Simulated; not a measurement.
## Quasiparticle gap of Ge3H (hydrogen-terminated (111) film, 6 layers)

Aim: the quasiparticle gap of Ge3H (hydrogen-terminated (111) film, 6 layers), starting from HSE06.

Method: HSE06, then G0W0 on it, plane waves, PAW, in the unnamed code.

## 1. The starting structure

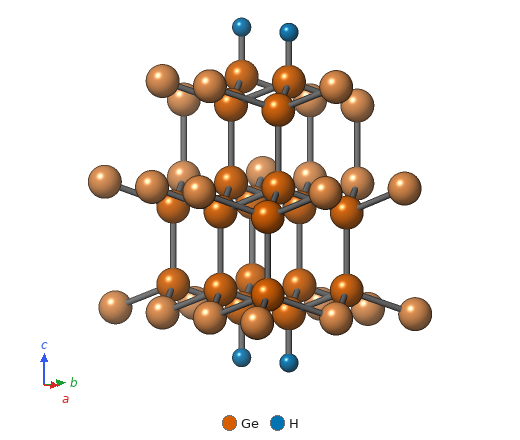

Start, viewed from the side, with the c axis up; germanium orange, hydrogen blue. 2×1×1 cells are drawn. Some periodic images of atoms are drawn too.

The cell holds 8 atoms: 6 Ge and 2 H. Its edges and angles: a = 4.001 Å, b = 4.001 Å, c = 43.900 Å, α = 90.0°, β = 90.0°, γ = 120.0°. It derives from Ge. Vacuum lies along c.

The structure was relaxed with PBEsol (ions only). The runs that relaxed it are not among those shown. The Coulomb interaction is cut off across the vacuum.

## 2. HSE06 levels on the mesh and at the corners of the zone

HSE06 mixes in a quarter of exact exchange at short range. Exchange couples all pairs of k points, which makes a full band path dear, so levels are read on the mesh and at chosen points.

This step: DFT, HSE06, plane waves, PAW; PAW set soft_1.

input.yaml reads:

```yaml
crystal:
  lattice:
    - [4.000810168, 0.0, 0.0]
    - [-2.000405084, 3.4648032412, 0.0]
    - [0.0, 0.0, 43.9]
  atoms:
    - { symbol: Ge, position: [0.3333333333, 0.6666666667, 0.4172375735] }
    - { symbol: Ge, position: [0.0, 0.0, 0.4350418714] }
    - { symbol: Ge, position: [0.0, 0.0, 0.4906877704] }
    - { symbol: Ge, position: [0.6666666667, 0.3333333333, 0.5093122296] }
    - { symbol: Ge, position: [0.6666666667, 0.3333333333, 0.5649581286] }
    - { symbol: Ge, position: [0.3333333333, 0.6666666667, 0.5827624265] }
    - { symbol: H, position: [0.3333333333, 0.6666666667, 0.3818705692] }
    - { symbol: H, position: [0.3333333333, 0.6666666667, 0.6181294308] }
  periodic: [true, true, false]
kpoints:
  mp_grid: { grid: [6, 6, 1] }
  band_path:
    path: [[0.0, 0.0, 0.0], [0.5, 0.0, 0.0], [0.3333333333, 0.3333333333, 0.0]]
    npoints: 1
hamiltonian:
  xc: hse06
  pseudopotentials: { kind: paw, paw: { folder: soft_1 } }
scf:
  occupations: { method: fixed }
  n_extra_bands: 6
output:
  eigenvalues: true
```

Command:

```sh
dft run input.yaml --threads 3 --pin off --max-ram 92160MiB --backend cuda --events-out ev --progress --plain --runs-dir out --devices 1 --max-vram 13GiB
```

Numbers of over 12 decimals in the logs are rounded to 6 here.

What it wrote:

```text
scf.n_extra_bands = 6 over 43 filled bands (N_el = 86.0): the run solves 49 bands
GPUs: using 1 of 1 available (devices: 1).
Engine: dft, x86_64-unknown-linux-gnu
Pseudopotentials: kind: paw
Pseudopotential: Ge, paw, valence charge 14, recommended cutoff 420 eV (normal), soft_1/Ge.paw
Pseudopotential: H, paw, valence charge 1, recommended cutoff 420 eV (normal), soft_1/H.paw
Functional definition: HSE06
  parameter a = 0.25
  parameter omega = 0.11/bohr
  exchange = pbe_x - a*pbe_x_sr(omega) + a*exact_x_sr(omega)
  correlation = pbe_c
davidson cushion auto → on  (no smearing: the cushion is to keep the highest requested band from converging to the state above it; pin scf.eigensolver.cushion to override)
device memory: the entry about to start is reckoned to put 4.7 GiB on a device that reports 49.6 GiB free (of which the cap on the GPU budget leaves the run 13.0 GiB)
GPU FFT provider: cuFFT
GPU libraries: cuBLAS 13.8.2, cuFFT 12.4.0, cuSOLVER 12.3.4
Crystal: 8 atoms, lattice volume = 608.543 Å³
Basis set: ecut = 420 eV, 11979 PW (Γ)
Bands: 49, of which v1, the nominal top of the filled ones, is band 43 counted from 1 (42 counted from 0)
Symmetry: 12 space group operations
Space group: P-3m1 (ITA 164), of the structure as read, at distance tolerance 8.5e-5 Å
k-points: 7 of 36
Non-local potential: Ge, projectors of the file, l = 0: 2, l = 1: 2, l = 2: 3, l = 3: 1
Non-local potential: H, projectors of the file, l = 0: 2, l = 1: 1
PAW form: soft (Blöchl's): semilocal exchange-correlation on the pseudo side does not see the compensation charge
PAW frozen core: Ge, regenerated for the run's functional, and the local potential with it (the file was generated under x = pbe(κ = 0.804, μ = 0.219515), c = pbe(β = 0.066725))
PAW one-centre angular grid: Ge, 590 points (default); XC on 64 Gauss nodes
PAW one-centre angular grid: H, 110 points (default); XC on 64 Gauss nodes
Initial density: superposition of atomic densities (neutral atoms: chi_scale 0, normalization atom)
Initial wavefunctions: pseudopotential atomic-orbital guess
GPU buffer pool allocated for 218700 grid points (all kernels)
GPU transforms: local potential and band sums: pruned to the plane-wave sphere, on 27×27×300
Functional: x = pbe(κ = 0.804, μ = 0.219515), c = pbe(β = 0.066725), warm-up for x = pbe(κ = 0.804, μ = 0.219515) + 0.25 (exact − pbe) at short range (hse, ω = 0.207870 Å⁻¹), c = pbe(β = 0.066725); HSE06 as pw.x's `hse` composes it (authors' and Libxc's form: `xc: wpbeh`)
iter 1 solved again at ethr=2.98e-3 eV; its pass at ethr=1.00e-1 eV (dr2=2.56e0 eV) is discarded
SCF iter   1: F=—  HF=-25801.645492 eV  |F-HF|=—  |Δ(HF+E_count)|=         —  Δρ=2.34e-2  dr2=2.73e0  ethr=2.98e-3  ⟨swp⟩=6.1  Hψ=1893  notcnv=0
preconditioner: auto → none  [insulator: Δε(μ)=0.577 eV  Ē_g=21.453 eV  n_scr=92 (ndim 8)  ℏωp=14.0 eV  f_vac=0.721]
SCF iter   2: F=—  HF=-25801.137872 eV  |F-HF|=—  |Δ(HF+E_count)|=   5.08e-1  Δρ=1.00e-2  dr2=5.46e-1  ethr=2.98e-3  ⟨swp⟩=3.0  Hψ=783  notcnv=0
SCF iter   3: F=—  HF=-25801.429106 eV  |F-HF|=—  |Δ(HF+E_count)|=   2.91e-1  Δρ=5.50e-3  dr2=2.24e0  ethr=6.34e-4  ⟨swp⟩=7.3  Hψ=1005  notcnv=0  defer=11  recentre
iter 4 solved again at ethr=1.38e-5 eV; its pass at ethr=6.34e-4 eV (dr2=1.18e-2 eV) is discarded
SCF iter   4: F=—  HF=-25801.074477 eV  |F-HF|=—  |Δ(HF+E_count)|=   3.55e-1  Δρ=1.69e-3  dr2=1.25e-2  ethr=1.38e-5  ⟨swp⟩=4.1  Hψ=1804  notcnv=0
SCF iter   5: F=—  HF=-25801.074403 eV  |F-HF|=—  |Δ(HF+E_count)|=   7.42e-5  Δρ=5.23e-4  dr2=8.78e-4  ethr=1.38e-5  ⟨swp⟩=4.0  Hψ=860  notcnv=0
SCF iter   6: F=—  HF=-25801.074501 eV  |F-HF|=—  |Δ(HF+E_count)|=   9.83e-5  Δρ=1.19e-4  dr2=6.46e-5  ethr=1.02e-6  ⟨swp⟩=3.7  Hψ=1106  notcnv=0
SCF iter   7: F=-25801.074501 eV  HF=-25801.074502 eV  |F-HF|=9.27e-7  |Δ(HF+E_count)|=   8.59e-7  Δρ=3.29e-5  dr2=3.34e-6  ethr=7.51e-8  ⟨swp⟩=4.0  Hψ=896  notcnv=0
SCF 1 stopped early in 7 iterations: F = -25801.074501 eV  dr2 = 3.34e-6
  greatest PAW one-centre occupation: 0.998 electrons in one spin orbital (limit 2), on the Ge atom at site 5 (counted from 0), in its partial waves of l = 2
device memory: the entry about to start is reckoned to put 5.6 GiB (of the 5.7 GiB reckoned in all, the device holds 0.1 GiB already) on a device that reports 40.8 GiB free (of which the cap on the GPU budget leaves the run 12.9 GiB)
GPU FFT provider: cuFFT
GPU libraries: cuBLAS 13.8.2, cuFFT 12.4.0, cuSOLVER 12.3.4
Initial density: handed on by an earlier stage of this run
Initial wavefunctions: those handed on with the density
GPU buffer pool allocated for 218700 grid points (all kernels)
GPU transforms: local potential and band sums: pruned to the plane-wave sphere, on 27×27×300
Functional: x = pbe(κ = 0.804, μ = 0.219515) + 0.25 (exact − pbe) at short range (hse, ω = 0.207870 Å⁻¹), c = pbe(β = 0.066725); HSE06 as pw.x's `hse` composes it (authors' and Libxc's form: `xc: wpbeh`)
Exchange kernel: α = 0.2500, screened, ω = 0.2079 Å⁻¹, Wigner–Seitz truncation, v(0) = 1046.7801 eV·Å³, q-mesh 6×6×1, nearest image of the exchange supercell L = 24.00 Å, pair-density grid 18×18×180, without the augmentation charges, whose exchange is taken in its separable form by FFT convolution over the k-point mesh (sized by the pseudopotential files, 24×24×300 at the most), smooth part of the exact exchange by density-matrix convolution in up to 9.27 GiB of GPU memory as planned if the GPU has room (build and FFT work areas not counted)
Frozen-core exchange: fock
SCF iter   1: F=—  HF=-25806.544141 eV  |F-HF|=—  |Δ(HF+E_count)|=         —  Δρ=4.38e-3  dr2=3.88e-2  ethr=3.88e-8  ⟨swp⟩=13.3  Hψ=2457  notcnv=0
preconditioner: auto → none  [insulator: Δε(μ)=1.118 eV  Ē_g=9.440 eV  n_scr=92 (ndim 8)  ℏωp=7.7 eV  f_vac=0.736]
SCF iter   2: F=—  HF=-25806.492244 eV  |F-HF|=—  |Δ(HF+E_count)|=   5.19e-2  Δρ=7.84e-4  dr2=4.28e-3  ethr=3.88e-8  ⟨swp⟩=6.7  Hψ=1829  notcnv=0
SCF iter   3: F=—  HF=-25806.521276 eV  |F-HF|=—  |Δ(HF+E_count)|=   2.90e-2  Δρ=6.92e-4  dr2=1.03e-3  ethr=3.88e-8  ⟨swp⟩=8.0  Hψ=1820  notcnv=0
SCF iter   4: F=—  HF=-25806.521005 eV  |F-HF|=—  |Δ(HF+E_count)|=   2.71e-4  Δρ=1.48e-4  dr2=1.37e-4  ethr=3.88e-8  ⟨swp⟩=4.0  Hψ=1388  notcnv=0
SCF iter   5: F=—  HF=-25806.521057 eV  |F-HF|=—  |Δ(HF+E_count)|=   5.16e-5  Δρ=2.34e-5  dr2=5.34e-5  ethr=3.88e-8  ⟨swp⟩=4.0  Hψ=934  notcnv=0
SCF iter   6: F=-25806.521541 eV  HF=-25806.521550 eV  |F-HF|=9.60e-6  |Δ(HF+E_count)|=   4.93e-4  Δρ=5.82e-5  dr2=1.01e-5  ethr=3.91e-9  ⟨swp⟩=7.6  Hψ=1569  notcnv=0  defer=4
SCF 2 stopped early in 6 iterations: F = -25806.521541 eV  dr2 = 1.01e-5
hybrid outer 1: dexx = +3.376e-2 eV, tail = 2.36e-4 eV
GPU FFT provider: cuFFT
GPU libraries: cuBLAS 13.8.2, cuFFT 12.4.0, cuSOLVER 12.3.4
GPU buffer pool allocated for 218700 grid points (all kernels)
GPU transforms: local potential and band sums: pruned to the plane-wave sphere, on 27×27×300
Exchange kernel: α = 0.2500, screened, ω = 0.2079 Å⁻¹, Wigner–Seitz truncation, v(0) = 1046.7801 eV·Å³, q-mesh 6×6×1, nearest image of the exchange supercell L = 24.00 Å, pair-density grid 18×18×180, without the augmentation charges, whose exchange is taken in its separable form by FFT convolution over the k-point mesh (sized by the pseudopotential files, 24×24×300 at the most), smooth part of the exact exchange by density-matrix convolution in up to 9.27 GiB of GPU memory as planned if the GPU has room (build and FFT work areas not counted)
Frozen-core exchange: fock
SCF iter   1: F=—  HF=-25806.522525 eV  |F-HF|=—  |Δ(HF+E_count)|=         —  Δρ=4.38e-5  dr2=5.68e-6  ethr=1.37e-6  ⟨swp⟩=3.7  Hψ=793  notcnv=0
preconditioner: auto → none  [insulator: Δε(μ)=1.191 eV  Ē_g=9.455 eV  n_scr=92 (ndim 8)  ℏωp=7.7 eV  f_vac=0.737]
iter 2 solved again at ethr=4.27e-10 eV; its pass at ethr=6.26e-9 eV (dr2=3.67e-7 eV) is discarded
SCF iter   2: F=—  HF=-25806.522526 eV  |F-HF|=—  |Δ(HF+E_count)|=   1.62e-6  Δρ=9.25e-6  dr2=7.51e-7  ethr=4.27e-10  ⟨swp⟩=2.1  Hψ=2028  notcnv=0
SCF iter   3: F=-25806.522529 eV  HF=-25806.522529 eV  |F-HF|=5.48e-8  |Δ(HF+E_count)|=   2.35e-6  Δρ=4.07e-6  dr2=7.30e-8  ethr=4.27e-10  ⟨swp⟩=6.1  Hψ=1259  notcnv=0  defer=2
SCF 3 converged in 3 iterations: F = -25806.522529 eV  dr2 = 7.30e-8
hybrid outer 2: dexx = +3.022e-6 eV, tail = 2.92e-7 eV, Δε = 6.01e-3 eV (about 3.53e-4 eV left of the loop's levels)
device memory: the entry about to start is reckoned to put 1.7 GiB on a device that reports 48.8 GiB free (of which the cap on the GPU budget leaves the run 13.0 GiB)
NSCF: frozen V_eff on 3 k-points
hybrid SCF converged: 2 outer / 9 inner (+7 warm-up), last move |dexx| = 3.02e-6 eV, tail = 2.92e-7 eV
Stability not checked: this state was not tested for a lower state beside it, because the functional holds exact exchange (a hybrid, or Hartree-Fock), whose exchange loop this test does not read (fock_operator; see scf.lower_state_search)
Free energy (F): -25806.522529 eV
Frozen-core exchange: fock
Harris-Foulkes:  -25806.522529 eV  (|F-HF|=5.48e-8)
Internal energy: -25806.522529 eV  (E = F + TS)
E sigma→0 (E₀):  -25806.522529 eV
Fermi energy:    -4.756963 eV
--- Per-component energies (eV) ---
  E_band       = -2216.698538
  E_kinetic    = 577.722731
  E_local      = -388186.882048  (includes V_loc(G=0)·N_el)
  E_nonlocal   = 1305.924150
  E_hartree    = 193247.404894
  E_xc         = -359.880338
  E_vxc        = -330.852895  (∫ρ·V_xc dr)
  E_exx        = -330.769719  (= α·E_x^exact, valence–valence)
  E_paw        = -11841.704469  (= ΣΔE_a)
  E_vpaw       = -1415.843863  (= ΣTr[D̂ρ^β])
  E_aug_tail   = -0.001716  (compensation charges beyond the density's cutoff)
  E_ewald      = 179783.856191
  E_core_change = -2.192205  (= ΣΔE_core)
  E_smearing   = -0.000000  (= −TS)
  E_closure    = -0.000000  (closes the sum)
  Σ components = -25806.522529   (vs F -25806.522529, Δ=7.28e-12)
--- Band table (eV; the first three rows and the last of 7) ---
  k-point 0: bands = [... 39 lower, -5.3650, -5.3650, -4.7570, -4.7570, -3.5649, -3.1836, -3.0426, -1.1494, ... 2 higher]
  k-point 1: bands = [... 39 lower, -6.4863, -6.0642, -5.9268, -5.2443, -2.2131, -2.1738, -2.0230, -1.0797, ... 2 higher]
  k-point 2: bands = [... 39 lower, -7.3277, -6.7362, -6.5919, -6.0153, -2.9250, -2.6592, -2.3697, -1.4443, ... 2 higher]
  k-point 6: bands = [... 39 lower, -8.9354, -8.2344, -7.3098, -7.3098, -1.5727, -1.5727, -1.4539, 0.4812, ... 2 higher]
  the weakly bound empty levels are not read free of the cell's end (exact_exchange)
```

Run time: 53 s. Hardware: 1 × NVIDIA H100 80GB HBM3 (shared by 6 runs) with 3 threads of AMD EPYC 7R13 (Zen 3), shared host; peak memory 1.9 GiB; 61 s of CPU time.

In the SCF lines HF is the Harris–Foulkes energy and dr2 the Hartree energy of the density residual, in eV; the loop may stop once dr2 is under the threshold and the program's other checks hold. Hψ counts applications of the Hamiltonian.

Numbers from this step:

```
gap                             : 1.192 eV
valence top at                  : Γ
conduction bottom at            : Γ
least direct gap                : 1.192 eV
cell height                     : 43.90 Å
thickness between outer atoms   : 10.37 Å
ionisation potential (top face) : 4.757 eV
electron affinity (top face)    : 3.565 eV
exact-exchange fraction         : 0.25
```

The gap is direct, at Γ.

(Part 1 of 2 ends here.)

[Paths, hosts, dates, memory and timing lines, banners, echoed tables and standing remarks are left out of the program output.]

[Logs are printed without paths, hosts, clocks, repeated set-up lines and the standing remarks that a program may print on its own settings, such as how far it seeks lower states.]

[Runs of the session that timed out or met a known fault of the program may be left out.]

[Cells called generated may have been cut or substituted from an entry of the Crystallography Open Database or the Materials Project.]

[Hosts, paths, dates, database ids (printed as entryN), source tags and the programs' standing remarks are cut or masked in the printed files.]
